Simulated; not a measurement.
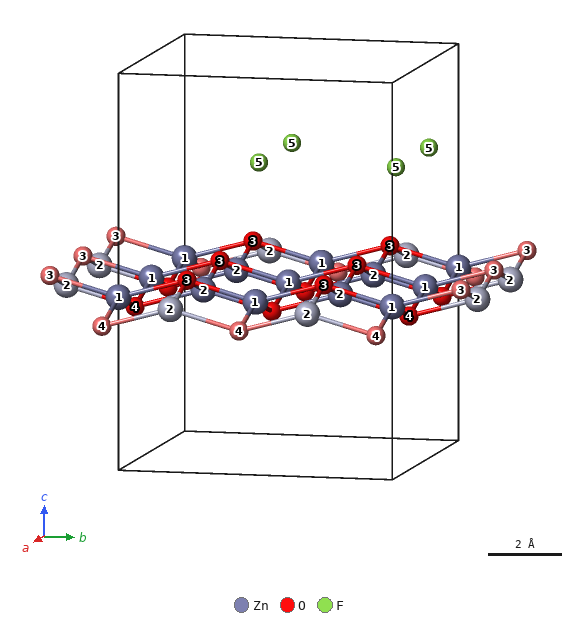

The structure as given in the input (ball-and-stick view of the 2 × 2 repeat of the cell, with the vacuum cut short, seen slightly off an axis; neighbours outside the cell are drawn fainter; atoms are numbered from 1 in the order of the input). An atom can appear more than once, as a periodic image.

**Zn₂O₂F: single-point calculation (part 1 of 3)**

The run: single-point calculation of Zn₂O₂F (slab, 5 atoms in the cell). Method and program: DFT PBE+D3(BJ), scalar-relativistic, plane waves, PAW, PAW set soft_1, spin-polarised.

Figures and captions count atoms from 1; the log counts them from 0 in places.

The input
```yaml
crystal:
  lattice:
    - [3.8869868784, 0.0, 0.0]
    - [0.0, 3.8869868784, 0.0]
    - [0.0, 0.0, 18.074584088]
  atoms:
    - { symbol: Zn, position: [0.0, 0.0, 0.2510316155] }
    - { symbol: Zn, position: [0.5, 0.5, 0.2510316155] }
    - { symbol: O, position: [0.0, 0.5, 0.2807580005] }
    - { symbol: O, position: [0.5, 0.0, 0.2213052306] }
    - { symbol: F, position: [0.375, 0.875, 0.4461836604], spin: 1.0 }
basis:
  ecutwfc: 420
kpoints:
  mp_grid: { grid: [7, 7, 1] }
hamiltonian:
  xc: pbe
  pseudopotentials: { kind: paw, paw: { folder: soft_1 } }
  dispersion: d3bj
scf:
  occupations: { method: gaussian, width: 0.05 }
output:
  forces: true
  eigenvalues: true
  populations: true
  write_density: true
  write_potential: true
  elf: true
  volumetric_format: npy
magnetization:
  spin_polarized: true
efield:
  axis: 3
  dipole_correction: true
  ramp_width: 0.04
```

Command:
```bash
dft run input.yaml --threads 1 --pin off --max-ram 3072MiB --backend cpu --events-out ev --progress --plain --runs-dir out
```

The program's output
```
Engine: dft, aarch64-unknown-linux-gnu
Pseudopotentials: kind: paw
Pseudopotential: Zn, paw, valence charge 12, recommended cutoff 420 eV (normal), [file]
Pseudopotential: O, paw, valence charge 6, recommended cutoff 420 eV (normal), [file]
Pseudopotential: F, paw, valence charge 7, recommended cutoff 420 eV (normal), [file]
Functional definition: PBE
  parameter kappa = 0.804
  parameter beta = 0.06672455060314922
  exchange = pbe_x(kappa = kappa, mu = beta*pi^2/3)
  correlation = pbe_c(beta = beta)
Crystal: 5 atoms, lattice volume = 273.083 Å³
Basis set: ecut = 420 eV, 5381 PW (Γ), exchange–correlation on 54×54×250 points (8 copies of the dense FFT grid, shifted against one another)
Bands: 27, of which v1, the nominal top of the filled ones, is band 22 counted from 1 (21 counted from 0)
Symmetry: 2 space group operations
k-points: 16 of 49 (time reversal used)
Non-local potential: Zn, projectors of the file, l = 0: 2, l = 1: 2, l = 2: 3, l = 3: 1
Non-local potential: O, projectors of the file, l = 0: 2, l = 1: 2, l = 2: 1
Non-local potential: F, projectors of the file, l = 0: 2, l = 1: 2, l = 2: 1
PAW form: soft (Blöchl's): semilocal exchange-correlation on the pseudo side does not see the compensation charge
PAW one-centre angular grid: Zn, 590 points (default); XC on 64 Gauss nodes
PAW one-centre angular grid: O, 110 points (default); XC on 64 Gauss nodes
PAW one-centre angular grid: F, 110 points (default); XC on 64 Gauss nodes
Starting moments: Σ|m| = 1 μB on 1 of 5 sites
Initial wavefunctions: pseudopotential atomic-orbital guess
Functional: x = pbe(κ = 0.804, μ = 0.2195149727645171), c = pbe(β = 0.06672455060314922)
```

Run time: the PBE+D3(BJ) single point behind this (5 atoms in its input) took 87 s (wall time) on one thread of Arm Neoverse V2, with a peak memory of 0.53 GiB. The host was shared with other jobs. The program was a development build.
